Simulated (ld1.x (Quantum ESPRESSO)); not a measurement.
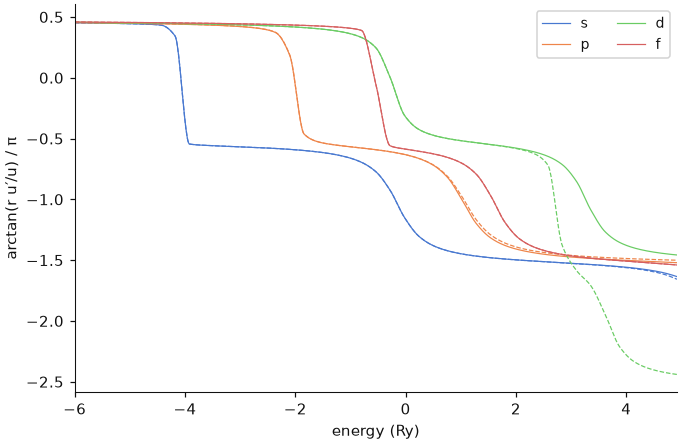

Fig. 1: Unwrapped phase arctan(r u′/u) in units of π against energy, all-electron (solid) and pseudo (dashed); the pseudo phase is matched to the all-electron one at the reference energy. Here u = r R(r). A near-vertical step is a level narrower than the spacing of the points behind the curves.

- First channel to depart above its reference energy: the p channel: its phase error passes 0.05 rad 1.0 Ry above its reference energy, against 2.5 Ry for d.
- Range over which the phases agree within 0.05 rad: s: up to about 4.8 Ry; p: up to about 0.9 Ry; d: up to about 2.3 Ry; f: over the whole range drawn. The potential isn't sound: its overlap operator has a negative eigenvalue, -0.21. The s and p channels couldn't be tested for ghost states or cutoffs, since the overlap operator isn't positive definite there.

## Run report: Cm, pseudopotential generation

Curium (Cm, Z = 96), core [Xe] 4f14 5d10, reference valence 5f7 6s2 6p6 6d1 7s2 7p0, valence charge 18. Computed at this level: ultrasoft potential, PBE, scalar-relativistic, made with ld1.x (Quantum ESPRESSO) 7.5.

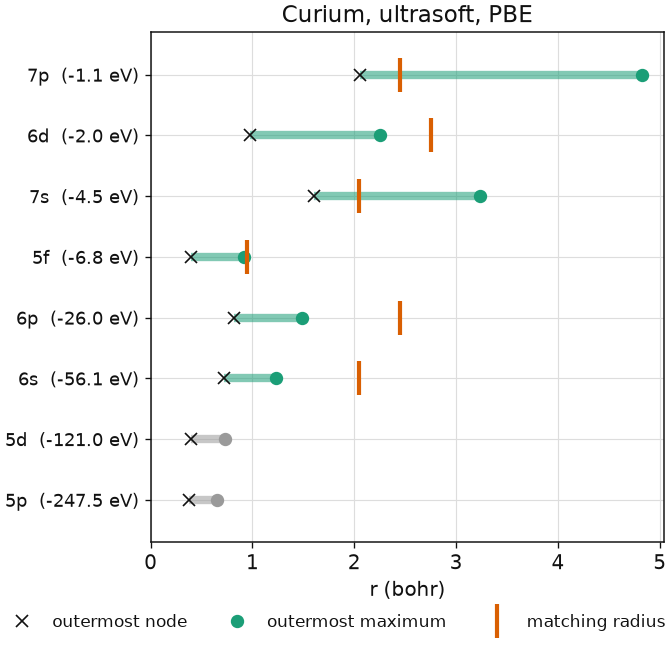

Fig. 2: Outer shells of the all-electron reference atom: each bar runs from the outermost node (or the nucleus) to the outermost maximum of u(r); the tick is the radius chosen for the pseudo-wave. Shells without a tick have no pseudo-wave of their own. Levels, nodes and maxima are from ld1.x, scalar-relativistic.

- Radii against the shells: 6s: 2.05 bohr, outside the maximum; 6p: 2.45 bohr, outside the maximum; 5f: 0.95 bohr, outside the maximum; 7s: 2.05 bohr, between node and maximum; 6d: 2.75 bohr, outside the maximum; 7p: 2.45 bohr, between node and maximum.

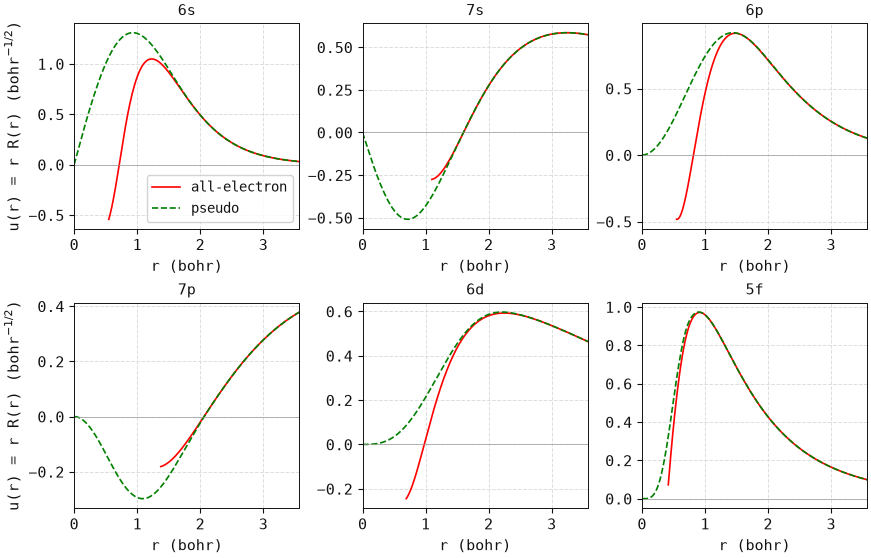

Fig. 3: All-electron valence functions (solid) with their pseudo partners (dashed). The innermost oscillations of some all-electron curves aren't drawn. Reference configuration 5f7 6s2 6p6 6d1 7s2 7p0.

- Matching radii: 6s at 2.05 bohr; 7s at 2.05 bohr; 6p at 2.45 bohr; 7p at 2.45 bohr; 6d at 2.75 bohr; 5f at 0.95 bohr. The curves merge smoothly, so the plot gives these only roughly.
- Nodes of the pseudo-waves: 6s has no node; 7s has a node at about 1.6 bohr; 6p has no node; 7p has a node at about 2.1 bohr; 6d has no node; 5f has no node. A node in 7s and 7p is allowed, since a lower shell of the same l is also in the valence.

Input and output of the run follow.

Input file:
```
 &input
   title='Cm', zed=96., rel=1, dft='PBE', iswitch=3,
   config='[Rn] 5f7 6d1 7s2 7p0',
   nld=4, rlderiv=3.00, eminld=-6.0, emaxld=5.0, deld=0.02
 /
 &inputp
   pseudotype=3, tm=.true., lloc=-1, rcloc=1.25,
   nlcc=.false.,
   which_augfun='PSQ', rmatch_augfun=0.75,
   file_pseudopw='Cm.UPF', file_wfcaegen='ae.wfc', file_wfcncgen='nc.wfc', file_beta='beta', file_chi='chi', file_wfcusgen='us.wfc'
 /
8
6S  1  0   2.00   0.00  1.70  2.05  0.0
7S  2  0   2.00   0.00  1.70  2.05  0.0
6P  2  1   6.00   0.00  2.20  2.45  0.0
7P  3  1   0.00   0.00  2.20  2.45  0.0
6D  3  2   1.00   0.00  2.10  2.75  0.0
6D  3  2   0.00   0.50  2.10  2.75  0.0
5F  4  3   7.00   0.00  0.80  0.95  0.0
5F  4  3   0.00   3.30  0.80  0.95  0.0
 &test
   configts(1)='5f7 6s2 6p6 6d1 7s2 7p0'
 /
```

Input of the test run:
```
 &input
   title='Cm', zed=96., rel=1, dft='PBE', iswitch=2,
   config='[Rn] 5f7 6d1 7s2 7p0'
 /
 &test
   file_pseudo='Cm.UPF', nconf=8,
   configts(1)='5f7 6s2 6p6 6d1 7s2 7p0',
   configts(2)='5f7 6s2 6p6 6d1 7s1 7p0',
   configts(3)='5f7 6s2 6p6 6d1 7s0 7p0',
   configts(4)='5f7 6s2 6p6 6d0 7s0 7p0',
   configts(5)='5f6 6s2 6p6 6d0 7s0 7p0',
   configts(6)='5f7 6s2 6p6 6d1 7s0 7p2',
   configts(7)='5f7 6s2 6p6 6d1.5 7s1.5 7p0',
   configts(8)='5f6 6s2 6p6 6d2 7s1 7p0'
 /
```

Command:
```bash
ld1.x < Cm.in > Cm.out
```

The program's output:
```
     Program LD1 v.7.5
     --------------------------- All-electron run ----------------------------

     Cm
     scalar relativistic calculation

     atomic number is 96.00
     dft =PBE   lsd =0 sic =0 latt =0  beta=0.20 tr2=1.0E-14
     Exchange-correlation= PBE
                           (   1   4   3   4   0   0   0)
     mesh =1295 r(mesh) = 100.54967 a.u. xmin = -7.00 dx = 0.01250
     1 Ry =  13.60569312 eV, c = 137.03599908

     n l     nl                  e(Ry)          e(Ha)          e(eV)
     1 0     1S 1( 2.00)     -9480.2851     -4740.1425   -128985.8495
     2 0     2S 1( 2.00)     -1802.1916      -901.0958    -24520.0662
     2 1     2P 1( 6.00)     -1471.7735      -735.8868    -20024.4991
     3 0     3S 1( 2.00)      -461.4382      -230.7191     -6278.1860
     3 1     3P 1( 6.00)      -370.7350      -185.3675     -5044.1065
     4 0     4S 1( 2.00)      -120.7101       -60.3550     -1642.3446
     4 1     4P 1( 6.00)       -91.1636       -45.5818     -1240.3438
     3 2     3D 1(10.00)      -297.6655      -148.8328     -4049.9459
     5 0     5S 1( 2.00)       -27.5122       -13.7561      -374.3226
     5 1     5P 1( 6.00)       -18.1903        -9.0951      -247.4914
     4 2     4D 1(10.00)       -63.3729       -31.6865      -862.2323
     6 0     6S 1( 2.00)        -4.1198        -2.0599       -56.0523
     5 2     5D 1(10.00)        -8.8965        -4.4482      -121.0430
     4 3     4F 1(14.00)       -34.5674       -17.2837      -470.3137
     6 1     6P 1( 6.00)        -1.9073        -0.9536       -25.9496
     5 3     5F 1( 7.00)        -0.4998        -0.2499        -6.7995
     6 2     6D 1( 1.00)        -0.1475        -0.0737        -2.0065
     7 0     7S 1( 2.00)        -0.3327        -0.1663        -4.5265
     7 1     7P 1( 0.00)        -0.0818        -0.0409        -1.1125

     final scf error:  4.9E-15 reached in  34 iterations

     Etot =  -62451.317556 Ry,  -31225.658778 Ha, -849693.461798 eV

     Ekin =   75031.873197 Ry,   37515.936599 Ha, 1020860.641167 eV
     Encl = -159527.234796 Ry,  -79763.617398 Ha,-2170478.601395 eV
     Eh   =   23064.046772 Ry,   11532.023386 Ha,  313802.342558 eV
     Exc  =   -1020.002730 Ry,    -510.001365 Ha,  -13877.844128 eV

     normalization and overlap integrals

     s(1S/1S) =  1.000000  <r> =   0.0128  <r2> =    0.0002  r(max) =   0.0075
     s(2S/2S) =  1.000000  <r> =   0.0536  <r2> =    0.0034  r(max) =   0.0450
     s(2P/2P) =  1.000000  <r> =   0.0506  <r2> =    0.0031  r(max) =   0.0392
     s(3S/3S) =  1.000000  <r> =   0.1385  <r2> =    0.0220  r(max) =   0.1285
     s(3P/3P) =  1.000000  <r> =   0.1439  <r2> =    0.0240  r(max) =   0.1318
     s(4S/4S) =  1.000000  <r> =   0.2986  <r2> =    0.1006  r(max) =   0.2860
     s(4P/4P) =  1.000000  <r> =   0.3237  <r2> =    0.1189  r(max) =   0.3082
     s(3D/3D) =  1.000000  <r> =   0.1312  <r2> =    0.0201  r(max) =   0.1079
     s(5S/5S) =  1.000000  <r> =   0.6128  <r2> =    0.4196  r(max) =   0.5831
     s(5P/5P) =  1.000000  <r> =   0.6923  <r2> =    0.5377  r(max) =   0.6526
     s(4D/4D) =  1.000000  <r> =   0.3351  <r2> =    0.1291  r(max) =   0.3082
     s(6S/6S) =  1.000000  <r> =   1.3433  <r2> =    2.0162  r(max) =   1.2345
     s(5D/5D) =  1.000000  <r> =   0.8043  <r2> =    0.7343  r(max) =   0.7303
     s(4F/4F) =  1.000000  <r> =   0.3275  <r2> =    0.1250  r(max) =   0.2653
     s(6P/6P) =  1.000000  <r> =   1.6819  <r2> =    3.1899  r(max) =   1.4891
     s(5F/5F) =  1.000000  <r> =   1.2305  <r2> =    1.8751  r(max) =   0.9145
     s(6D/6D) =  1.000000  <r> =   3.2064  <r2> =   12.6184  r(max) =   2.2494
     s(7S/7S) =  1.000000  <r> =   3.8264  <r2> =   16.6147  r(max) =   3.2322
     s(7P/7P) =  1.000000  <r> =   5.9891  <r2> =   41.5126  r(max) =   4.8218

     ------------------------ End of All-electron run ------------------------

     --------------------- Generating US pseudopotential ---------------------

      Generating local potential from pseudized AE potential:
      Matching radius rcloc =   1.2500

      Local pseudo, rcloc= 1.234 Estimated cut-off energy=    16.45 Ry
      Wfc-us  6S rcutus= 2.035  Estimated cut-off energy=    13.28 Ry
      Wfc-us  7S rcutus= 2.035  Estimated cut-off energy=    26.18 Ry
      Wfc-us  6P rcutus= 2.425  Estimated cut-off energy=    14.39 Ry
      Wfc-us  7P rcutus= 2.425  Estimated cut-off energy=    25.62 Ry
      Wfc-us  6D rcutus= 2.747  Estimated cut-off energy=    14.96 Ry
      Wfc-us  6D rcutus= 2.747  Estimated cut-off energy=    17.21 Ry
      Wfc-us  5F rcutus= 0.961  Estimated cut-off energy=   165.40 Ry
      Wfc-us  5F rcutus= 0.961  Estimated cut-off energy=   174.35 Ry

     Q pseudized with Bessel functions
     Expected ecutrho=     942.8524 due to l1=  3   l2=  3

     ------------------- End of pseudopotential generation -------------------

     --------------------------- All-electron run ----------------------------

     Cm
     scalar relativistic calculation

     atomic number is 96.00
     dft =PBE   lsd =0 sic =0 latt =0  beta=0.20 tr2=1.0E-14
     Exchange-correlation= PBE
                           (   1   4   3   4   0   0   0)
     mesh =1295 r(mesh) = 100.54967 a.u. xmin = -7.00 dx = 0.01250
     1 Ry =  13.60569312 eV, c = 137.03599908

     n l     nl                  e(Ry)          e(Ha)          e(eV)
     1 0     1S 1( 2.00)     -9480.2851     -4740.1425   -128985.8495
     2 0     2S 1( 2.00)     -1802.1916      -901.0958    -24520.0662
     2 1     2P 1( 6.00)     -1471.7735      -735.8868    -20024.4991
     3 0     3S 1( 2.00)      -461.4382      -230.7191     -6278.1860
     3 1     3P 1( 6.00)      -370.7350      -185.3675     -5044.1065
     4 0     4S 1( 2.00)      -120.7101       -60.3550     -1642.3446
     4 1     4P 1( 6.00)       -91.1636       -45.5818     -1240.3438
     3 2     3D 1(10.00)      -297.6655      -148.8328     -4049.9459
     5 0     5S 1( 2.00)       -27.5122       -13.7561      -374.3226
     5 1     5P 1( 6.00)       -18.1903        -9.0951      -247.4914
     4 2     4D 1(10.00)       -63.3729       -31.6865      -862.2323
     6 0     6S 1( 2.00)        -4.1198        -2.0599       -56.0523
     5 2     5D 1(10.00)        -8.8965        -4.4482      -121.0430
     4 3     4F 1(14.00)       -34.5674       -17.2837      -470.3137
     6 1     6P 1( 6.00)        -1.9073        -0.9536       -25.9496
     5 3     5F 1( 7.00)        -0.4998        -0.2499        -6.7995
     6 2     6D 1( 1.00)        -0.1475        -0.0737        -2.0065
     7 0     7S 1( 2.00)        -0.3327        -0.1663        -4.5265
     7 1     7P 1( 0.00)        -0.0818        -0.0409        -1.1125

     final scf error:  4.9E-15 reached in  34 iterations

     Etot =  -62451.317556 Ry,  -31225.658778 Ha, -849693.461798 eV

     Ekin =   75031.873197 Ry,   37515.936599 Ha, 1020860.641167 eV
     Encl = -159527.234796 Ry,  -79763.617398 Ha,-2170478.601395 eV
     Eh   =   23064.046772 Ry,   11532.023386 Ha,  313802.342558 eV
     Exc  =   -1020.002730 Ry,    -510.001365 Ha,  -13877.844128 eV

     normalization and overlap integrals

     s(1S/1S) =  1.000000  <r> =   0.0128  <r2> =    0.0002  r(max) =   0.0075
     s(2S/2S) =  1.000000  <r> =   0.0536  <r2> =    0.0034  r(max) =   0.0450
     s(2P/2P) =  1.000000  <r> =   0.0506  <r2> =    0.0031  r(max) =   0.0392
     s(3S/3S) =  1.000000  <r> =   0.1385  <r2> =    0.0220  r(max) =   0.1285
     s(3P/3P) =  1.000000  <r> =   0.1439  <r2> =    0.0240  r(max) =   0.1318
     s(4S/4S) =  1.000000  <r> =   0.2986  <r2> =    0.1006  r(max) =   0.2860
     s(4P/4P) =  1.000000  <r> =   0.3237  <r2> =    0.1189  r(max) =   0.3082
     s(3D/3D) =  1.000000  <r> =   0.1312  <r2> =    0.0201  r(max) =   0.1079
     s(5S/5S) =  1.000000  <r> =   0.6128  <r2> =    0.4196  r(max) =   0.5831
     s(5P/5P) =  1.000000  <r> =   0.6923  <r2> =    0.5377  r(max) =   0.6526
     s(4D/4D) =  1.000000  <r> =   0.3351  <r2> =    0.1291  r(max) =   0.3082
     s(6S/6S) =  1.000000  <r> =   1.3433  <r2> =    2.0162  r(max) =   1.2345
     s(5D/5D) =  1.000000  <r> =   0.8043  <r2> =    0.7343  r(max) =   0.7303
     s(4F/4F) =  1.000000  <r> =   0.3275  <r2> =    0.1250  r(max) =   0.2653
     s(6P/6P) =  1.000000  <r> =   1.6819  <r2> =    3.1899  r(max) =   1.4891
     s(5F/5F) =  1.000000  <r> =   1.2305  <r2> =    1.8751  r(max) =   0.9145
     s(6D/6D) =  1.000000  <r> =   3.2064  <r2> =   12.6184  r(max) =   2.2494
     s(7S/7S) =  1.000000  <r> =   3.8264  <r2> =   16.6147  r(max) =   3.2322
     s(7P/7P) =  1.000000  <r> =   5.9891  <r2> =   41.5126  r(max) =   4.8218

     ------------------------ End of All-electron run ------------------------

     Computing logarithmic derivative in   3.01748
     Computing logarithmic derivative in   3.01748
     Computing the partial wave expansion
     R is outside the sphere for l=    0 j= 0.00
     R is outside the sphere for l=    0 j= 0.00
     R is outside the sphere for l=    1 j= 0.00
     R is outside the sphere for l=    1 j= 0.00
     R is outside the sphere for l=    2 j= 0.00
     R is outside the sphere for l=    2 j= 0.00
     R is outside the sphere for l=    3 j= 0.00
     R is outside the sphere for l=    3 j= 0.00

     ---------------------- Testing the pseudopotential ----------------------

     Cm
     scalar relativistic calculation

     atomic number is 96.00   valence charge is 18.00
     dft =PBE   lsd =0 sic =0 latt =0  beta=0.20 tr2=1.0E-14
     mesh =1295 r(mesh) = 100.54967 xmin = -7.00 dx = 0.01250

     n l     nl             e AE (Ry)        e PS (Ry)    De AE-PS (Ry)
     4 3     5F   1( 7.00)       -0.49976       -0.49968       -0.00008
     1 0     6S   1( 2.00)       -4.11977       -4.11972       -0.00005
     2 1     6P   1( 6.00)       -1.90726       -1.90723       -0.00004
     3 2     6D   1( 1.00)       -0.14747       -0.14746       -0.00001
     2 0     7S   1( 2.00)       -0.33269       -0.33268       -0.00001
     3 1     7P   1( 0.00)       -0.08176       -0.08176       -0.00000

     eps = 9.0E-17  iter = 32

     Etot =  -62451.317556 Ry,  -31225.658778 Ha, -849693.461798 eV
     Etotps =  -191.396878 Ry,     -95.698439 Ha,   -2604.087182 eV

     Ekin =     131.557191 Ry,      65.778595 Ha,    1789.926765 eV
     Encl =    -491.385434 Ry,    -245.692717 Ha,   -6685.639415 eV
     Ehrt =     173.344956 Ry,      86.672478 Ha,    2358.478274 eV
     Ecxc =     -19.618938 Ry,      -9.809469 Ha,    -266.929253 eV
     Epseu=      14.705348 Ry,       7.352674 Ha,     200.076446 eV

     ---------------------- End of pseudopotential test ----------------------
```

Output of the test run (extracts):
```
     ---------------------- Testing the pseudopotential ----------------------

     Cm
     scalar relativistic calculation

     atomic number is 96.00   valence charge is 18.00
     dft =PBE   lsd =0 sic =0 latt =0  beta=0.20 tr2=1.0E-14
     mesh =1295 r(mesh) = 100.54967 xmin = -7.00 dx = 0.01250

     n l     nl             e AE (Ry)        e PS (Ry)    De AE-PS (Ry)
     4 3     5F   1( 7.00)       -0.49976       -0.49968       -0.00008
     1 0     6S   1( 2.00)       -4.11977       -4.11972       -0.00005
     2 1     6P   1( 6.00)       -1.90726       -1.90723       -0.00004
     3 2     6D   1( 1.00)       -0.14747       -0.14746       -0.00001
     2 0     7S   1( 2.00)       -0.33269       -0.33268       -0.00001
     3 1     7P   1( 0.00)       -0.08176       -0.08176       -0.00000

     eps = 4.5E-15  iter = 31

     Etot =  -62451.317564 Ry,  -31225.658782 Ha, -849693.461907 eV
     Etotps =  -191.396878 Ry,     -95.698439 Ha,   -2604.087182 eV

     Ekin =     131.557191 Ry,      65.778595 Ha,    1789.926765 eV
     Encl =    -491.385434 Ry,    -245.692717 Ha,   -6685.639415 eV
     Ehrt =     173.344956 Ry,      86.672478 Ha,    2358.478274 eV
     Ecxc =     -19.618938 Ry,      -9.809469 Ha,    -266.929253 eV
     Epseu=      14.705348 Ry,       7.352674 Ha,     200.076447 eV

     ---------------------- End of pseudopotential test ----------------------
```

Summary:

- outcome: generated, but the overlap operator is not positive, so unusable
- configuration tests: test run stopped at test 1 of 7 (negative rho)
- lowest eigenvalue of the overlap operator S in a Bessel basis (separate test): -0.21 (s channel); it is negative, so in a basis up to 400 Ry S is not positive definite
- density cutoff estimated by the generator: 943 Ry
- range over which the phases arctan(r u′/u) at the test radius agree within 0.05 rad (a looser test near the poles than one of phase shifts): s: up to about 4.8 Ry; p: up to about 0.9 Ry; d: up to about 2.3 Ry; f: over the whole range computed
- hardware: 1 CPU thread, shared host
- wall time: 1.8 s

Notes:

The s and p channels couldn't be tested for ghost states or cutoffs, since the overlap operator isn't positive definite there.
